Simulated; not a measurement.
# C2H15NSi4: molecular dynamics, part 2 of 2

Aim: follow the molecule's vibrations and see whether its bonds hold. The start is relaxed first. Runs: 150 steps of 0.5 fs at constant energy, with velocities drawn for 2000 K; 150 steps of 0.5 fs at constant energy, with velocities drawn for 500 K. SMILES of the start: CN(C)[Si]([SiH3])([SiH3])[SiH3].

RKS BLYP-D4/STO-3G.

### 8 Run 2

150 steps of 0.5 fs at constant energy, with velocities drawn for 500 K, from the relaxed start.

File input.yaml:

```yaml
crystal:
  periodic: [false, false, false]
  atoms:
    - { symbol: Si, position_ang: [0.064885, -0.109418, 0.012862] }
    - { symbol: "N", position_ang: [0.246208, -0.533495, 1.783733] }
    - { symbol: C, position_ang: [-1.102965, -0.620135, 2.491848] }
    - { symbol: H, position_ang: [-1.73524, -1.379362, 1.982073] }
    - { symbol: H, position_ang: [-0.942205, -0.946902, 3.543733] }
    - { symbol: H, position_ang: [-1.674122, 0.344866, 2.520615] }
    - { symbol: C, position_ang: [1.097528, 0.485309, 2.536188] }
    - { symbol: H, position_ang: [1.225754, 0.145605, 3.588467] }
    - { symbol: H, position_ang: [2.101862, 0.542344, 2.062721] }
    - { symbol: H, position_ang: [0.667111, 1.520515, 2.56428] }
    - { symbol: Si, position_ang: [2.168284, -0.011446, -0.847924] }
    - { symbol: H, position_ang: [2.980363, -1.141088, -0.422078] }
    - { symbol: H, position_ang: [2.111585, -0.030937, -2.302381] }
    - { symbol: H, position_ang: [2.860148, 1.209105, -0.460058] }
    - { symbol: Si, position_ang: [-1.013606, 1.881053, -0.320313] }
    - { symbol: H, position_ang: [-2.416412, 1.820006, 0.064887] }
    - { symbol: H, position_ang: [-0.402625, 2.967922, 0.431566] }
    - { symbol: H, position_ang: [-0.968314, 2.252326, -1.727986] }
    - { symbol: Si, position_ang: [-1.111284, -1.808053, -0.939292] }
    - { symbol: H, position_ang: [-2.501893, -1.819226, -0.509699] }
    - { symbol: H, position_ang: [-1.109515, -1.661653, -2.387483] }
    - { symbol: H, position_ang: [-0.536145, -3.107236, -0.626659] }
basis:
  gaussian: { orbitals: STO-3G }
hamiltonian:
  xc: blyp
  dispersion: d4
md:
  timestep: 0.5
  n_steps: 150
  ensemble: nve
  temperature: 500.0
  initial_velocities: maxwell_boltzmann
  seed: 797290
```

The run is started by

```console
$ dft run input.yaml --threads 1 --pin off --max-ram 2048MiB --backend cpu --events-out ev --progress --plain --runs-dir out
```

Log, cut to the lines that bear on the results:

```text
Warning: RAYON_NUM_THREADS=1 ignored (pool sized by the plan → 1); use --threads N
[...]
Functional definition: BLYP
[...]
908 factors; integrals over basis functions are off by at most 1.4e-5 eV
[...]
mean field -34902.66157872 eV, -1282.6491551441 hartree, gradient 6.4e-5 eV, S^2 0.000000; 0 other end points of the search recorded, 0 dependent functions left out
[...]
reference -34902.66193673 eV, -1282.6491683010 hartree; 45, 45 occupied and 21, 21 virtual orbitals, 908 factors
[...]
md step    54: t =    27.00 fs  T =   266.0 K  F+E_penalty+E_count = -34903.51705802 eV  E_kin = 0.687690 eV  conserved = -34902.82936846 eV  (26 SCF iters, 3 dispersion substeps)
[...]
md step    72: t =    36.00 fs  T =   189.1 K  F+E_penalty+E_count = -34903.31715655 eV  E_kin = 0.488983 eV  conserved = -34902.82817384 eV  (26 SCF iters, 3 dispersion substeps)
md step    73: t =    36.50 fs  T =   180.4 K  F+E_penalty+E_count = -34903.29468526 eV  E_kin = 0.466438 eV  conserved = -34902.82824690 eV  (26 SCF iters, 3 dispersion substeps)
```

### 9 More of the same log: dynamics from the start

Output, continued, cut to the lines that bear on the results:

```text
md step    74: t =    37.00 fs  T =   177.9 K  F+E_penalty+E_count = -34903.28857904 eV  E_kin = 0.460035 eV  conserved = -34902.82854373 eV  (26 SCF iters, 3 dispersion substeps)
[...]
md step    93: t =    46.50 fs  T =   244.5 K  F+E_penalty+E_count = -34903.46231551 eV  E_kin = 0.632138 eV  conserved = -34902.83017795 eV  (26 SCF iters, 3 dispersion substeps)
[...]
Atom 18 at    -1.235787    -1.824814    -0.885358 Å, force     1.598165    -0.126821     2.579102 eV/Å
Atom 19 at    -2.574422    -1.617447    -0.461010 Å, force    -0.921479     0.097301     0.156981 eV/Å
Atom 20 at    -1.216818    -2.021883    -2.249845 Å, force     0.048447    -0.081188    -2.177672 eV/Å
Atom 21 at    -0.758577    -3.080004    -0.270680 Å, force    -0.273946     0.360054    -0.249343 eV/Å
Dipole moment:    -0.101863     0.218609    -0.105925 e Å
```

Run time: 19 min. Hardware: 1 thread of Arm Neoverse V1, shared host; peak memory 0.14 GiB.

### 10 Frames and traces

The trajectory, every 6 steps (energies from step 0):

```
time (fs)  T (K)  potential energy change (meV/atom)  total energy change (meV/atom)
      0.0    500                                 0.0                            0.00
      3.0    299                                23.9                            0.32
      6.0    298                                23.9                            0.16
      9.0    245                                30.2                            0.24
     12.0    291                                24.7                            0.21
     15.0    283                                25.7                            0.17
     18.0    223                                32.9                            0.29
     21.0    286                                25.2                            0.10
     24.0    219                                33.2                            0.24
     27.0    266                                27.7                            0.20
     30.0    303                                23.3                            0.18
     33.0    306                                23.0                            0.20
     36.0    189                                36.8                            0.26
     39.0    199                                35.6                            0.21
     42.0    197                                35.8                            0.23
     45.0    255                                28.9                            0.14
     48.0    192                                36.4                            0.27
     51.0    290                                24.8                            0.09
     54.0    230                                31.9                            0.24
     57.0    237                                31.2                            0.22
     60.0    269                                27.4                            0.21
     63.0    279                                26.2                            0.23
     66.0    249                                29.6                            0.18
     69.0    155                                40.8                            0.28
     72.0    232                                31.6                            0.14
     75.0    232                                31.7                            0.21
```

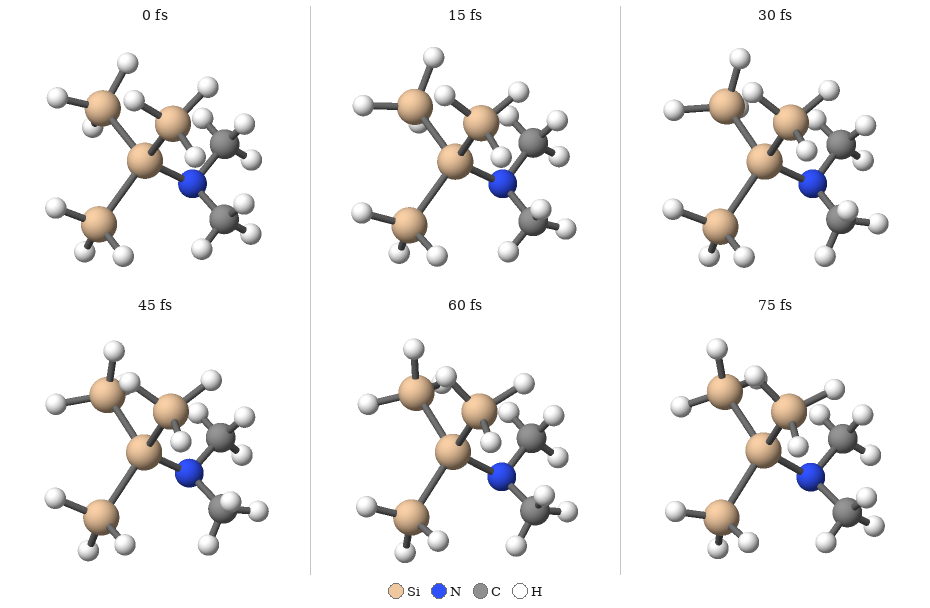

The system at six times, viewed from a chosen angle. Sticks join atoms within a bonding distance in each frame.

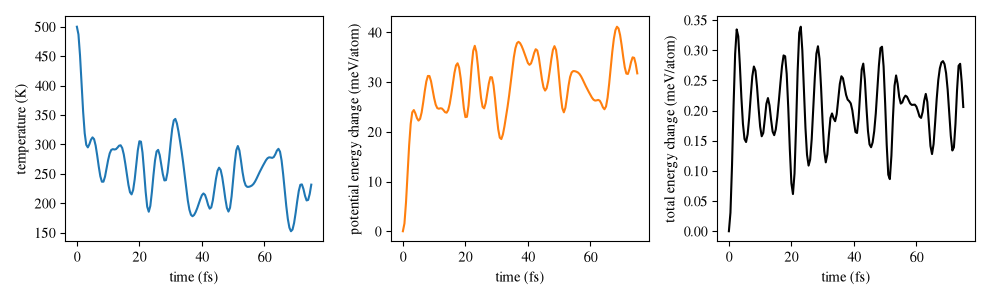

Time series of the run, each on its own scale.

### 11 Snapshots as a file

Positions (Å) and forces (eV/Å):

```xyz
22
time_fs=15.0 T=283 dE=0.5644
Si    0.023   -0.112    0.014    1.154   -0.125   -0.194
N     0.274   -0.548    1.803   -0.496    0.403    0.199
C    -1.173   -0.649    2.460    2.210   -0.037   -0.932
H    -1.569   -1.581    2.013   -0.320   -0.324    0.486
H    -1.036   -0.694    3.555   -0.380   -0.147    0.163
H    -1.845    0.162    2.144   -0.387    0.663    0.290
C     1.226    0.444    2.543   -0.781    1.261    0.385
H     1.464    0.099    3.597   -0.078   -0.278   -0.857
H     2.159    0.551    1.935   -0.108   -0.441    0.316
H     0.876    1.536    2.700   -0.163   -1.093   -0.410
Si    2.154    0.060   -0.818    0.118   -0.120   -0.317
H     2.964   -0.861   -0.043    0.238   -0.014   -0.040
H     2.250   -0.384   -2.229   -0.082    0.287    0.530
H     2.776    1.402   -0.704   -0.384   -0.524   -0.074
Si   -0.975    1.864   -0.358   -0.501   -0.131   -0.167
H    -2.380    1.761   -0.026   -0.263    0.168   -0.035
H    -0.389    2.813    0.532    0.219    0.650    0.327
H    -0.857    2.354   -1.728    0.037   -0.090    0.111
Si   -1.146   -1.816   -0.932   -1.169    0.615   -1.147
H    -2.554   -1.752   -0.433    0.746   -0.088   -0.410
H    -1.187   -1.804   -2.465    0.098    0.119    1.611
H    -0.614   -3.070   -0.519    0.291   -0.755    0.164
22
time_fs=30.0 T=303 dE=0.5136
Si    0.051   -0.132    0.011   -0.279   -0.419    0.438
N     0.248   -0.533    1.789    0.607   -0.152   -1.515
C    -1.090   -0.650    2.411   -2.341    0.671    1.531
H    -1.562   -1.671    2.271    0.473    0.431   -0.296
H    -1.054   -0.503    3.527    0.277   -0.100   -0.433
H    -1.890    0.119    2.055    0.932   -0.754    0.251
C     1.223    0.376    2.511    0.165   -1.427    0.854
H     1.490   -0.089    3.505   -0.267    0.247   -0.368
H     2.168    0.402    1.929   -0.111    0.286   -0.054
H     0.847    1.383    2.712   -0.181    1.020    0.017
Si    2.140    0.099   -0.778    0.766    0.224   -1.208
H     3.174   -0.432    0.108   -0.115    0.014   -0.099
H     2.309   -0.557   -2.106   -0.088    0.333    0.708
H     2.412    1.543   -0.981   -0.025   -0.629    0.112
Si   -0.967    1.874   -0.371   -0.102    0.076   -0.478
H    -2.409    1.939   -0.261   -0.228   -0.201    0.062
H    -0.465    2.910    0.481    0.269    0.342    0.440
H    -0.650    2.315   -1.725   -0.010   -0.114    0.018
Si   -1.185   -1.830   -0.903   -0.868    0.785   -1.809
H    -2.644   -1.759   -0.549    1.030   -0.003   -0.163
H    -1.114   -1.720   -2.451   -0.058   -0.199    1.904
H    -0.692   -3.123   -0.515    0.153   -0.431    0.088
22
time_fs=45.0 T=255 dE=0.6362
Si    0.065   -0.168    0.014   -0.737    1.076   -1.427
N     0.251   -0.543    1.686   -0.755   -0.607    3.114
C    -1.077   -0.626    2.467    0.720   -0.909    0.079
H    -1.488   -1.641    2.383   -0.375   -0.498   -0.422
H    -0.952   -0.483    3.549    0.563    0.177    0.385
H    -1.850    0.086    2.176   -0.646    0.770   -0.623
C     1.177    0.301    2.518   -0.015    1.156   -0.292
H     1.391   -0.185    3.489   -0.512    0.087    0.453
H     2.170    0.317    2.031    0.099    0.526   -0.342
H     0.755    1.378    2.659    0.912   -1.196    0.113
Si    2.158    0.136   -0.770    0.448    0.110   -0.843
H     3.294   -0.047    0.142   -0.337   -0.106   -0.117
H     2.376   -0.704   -1.956    0.087    0.195    0.255
H     2.198    1.532   -1.217    0.183   -0.271    0.024
Si   -0.966    1.905   -0.387    0.566   -0.976    0.082
H    -2.419    1.870   -0.418   -0.064    0.106    0.100
H    -0.491    2.946    0.525   -0.166   -0.070   -0.143
H    -0.504    2.208   -1.728   -0.114    0.361   -0.122
Si   -1.209   -1.833   -0.879    0.157   -0.396   -0.995
H    -2.640   -1.684   -0.557    0.447   -0.026   -0.106
H    -1.037   -1.716   -2.362   -0.301   -0.138    0.857
H    -0.788   -3.210   -0.523   -0.159    0.627   -0.029
22
time_fs=60.0 T=269 dE=0.6030
Si    0.041   -0.149   -0.036    0.904    0.086    1.172
N     0.211   -0.614    1.791    1.250    0.350   -1.771
C    -1.095   -0.655    2.539   -0.333    0.906   -0.509
H    -1.614   -1.623    2.273   -0.039    0.600    0.406
H    -0.798   -0.586    3.617   -0.805   -0.302   -0.168
H    -1.735    0.253    2.240    0.025   -0.959    0.753
C     1.178    0.289    2.552    0.792   -1.230    1.244
H     1.263   -0.140    3.624    0.232    0.463   -1.398
H     2.191    0.336    2.063   -0.510   -0.522    0.288
H     0.902    1.334    2.689   -0.803    1.191   -0.012
Si    2.192    0.174   -0.814   -0.086   -0.580    0.611
H     3.179    0.129    0.275   -0.217    0.092   -0.294
H     2.617   -0.821   -1.764    0.015   -0.298   -0.284
H     2.314    1.448   -1.476   -0.016    0.375   -0.098
Si   -0.943    1.885   -0.414   -0.716    0.913    0.784
H    -2.408    1.841   -0.403    0.194   -0.154   -0.024
H    -0.621    2.939    0.587    0.045   -0.682   -0.350
H    -0.597    2.497   -1.684    0.185   -0.197   -0.214
Si   -1.216   -1.830   -0.882    0.430   -1.020    1.372
H    -2.573   -1.578   -0.487   -0.507    0.025    0.145
H    -1.223   -1.862   -2.294    0.143   -0.086   -1.156
H    -0.840   -3.181   -0.334   -0.184    1.028   -0.497
22
time_fs=75.0 T=232 dE=0.6983
Si    0.066   -0.114   -0.032    0.190   -0.540    0.170
N     0.246   -0.653    1.786   -1.341    0.365    0.638
C    -1.162   -0.657    2.595    1.427   -0.344   -1.049
H    -1.814   -1.403    2.107   -0.057   -0.320   -0.038
H    -0.970   -0.968    3.653    0.082    0.047   -0.347
H    -1.740    0.288    2.611    0.175    0.569   -0.031
C     1.177    0.282    2.596   -1.530    1.979   -1.702
H     1.198   -0.013    3.629    0.432   -0.850    1.287
H     2.147    0.293    2.094    0.802   -0.306    0.180
H     0.845    1.379    2.621    0.060   -0.755   -0.122
Si    2.215    0.180   -0.861   -0.746   -0.200    1.212
H     3.077    0.372    0.291    0.222   -0.033   -0.068
H     2.720   -0.931   -1.598    0.251   -0.564   -0.468
H     2.356    1.374   -1.645   -0.119    0.363   -0.394
Si   -0.950    1.879   -0.426   -0.087   -0.141    0.972
H    -2.405    1.679   -0.413    0.258    0.355   -0.053
H    -0.537    2.715    0.726   -0.378    0.066   -0.662
H    -0.525    2.467   -1.694   -0.093    0.059    0.168
Si   -1.236   -1.825   -0.885    1.598   -0.127    2.579
H    -2.574   -1.617   -0.461   -0.921    0.097    0.157
H    -1.217   -2.022   -2.250    0.048   -0.081   -2.178
H    -0.759   -3.080   -0.271   -0.274    0.360   -0.249
```

On run 2: The temperature starts at 500 K and averages 231 K in the second half, where it ranges from 152 to 297 K; a mean near half the start is what vibrations about a minimum give, since they share energy equally between motion and strain. The total energy strays from its start by at most 0.34 meV/atom, 1.1 % of the mean kinetic energy, which is good for a step of 0.5 fs. The bonds all hold.

### 12 Outcome

This closing draws on all 2 parts.

| quantity | value |
| --- | --- |
| relaxation of the start | 27 moves, 0.680 eV lower |
| run 1: length | 150 steps of 0.5 fs |
| run 1: temperature, first and last step | 2000 and 960 K |
| run 1: temperature, second half | mean 961 K, from 632 to 1202 K |
| run 1: potential energy, second half | +123 meV/atom from this run's first step |
| run 1: largest change of the total energy | 1.13 meV/atom |
| run 1: bonds formed or broken | 0 |
| run 2: length | 150 steps of 0.5 fs |
| run 2: temperature, first and last step | 500 and 232 K |
| run 2: temperature, second half | mean 231 K, from 152 to 297 K |
| run 2: potential energy, second half | +32 meV/atom from this run's first step |
| run 2: largest change of the total energy | 0.34 meV/atom |
| run 2: bonds formed or broken | 0 |

**Reading.** Mean temperatures of the second halves: 961 K, 231 K. No bond formed or broke in any run. 75 fs on 22 atoms is far too short and small for converged averages. The nuclei move classically, without zero-point motion, which matters most for hydrogen. In so small a basis the energies are only a sketch.
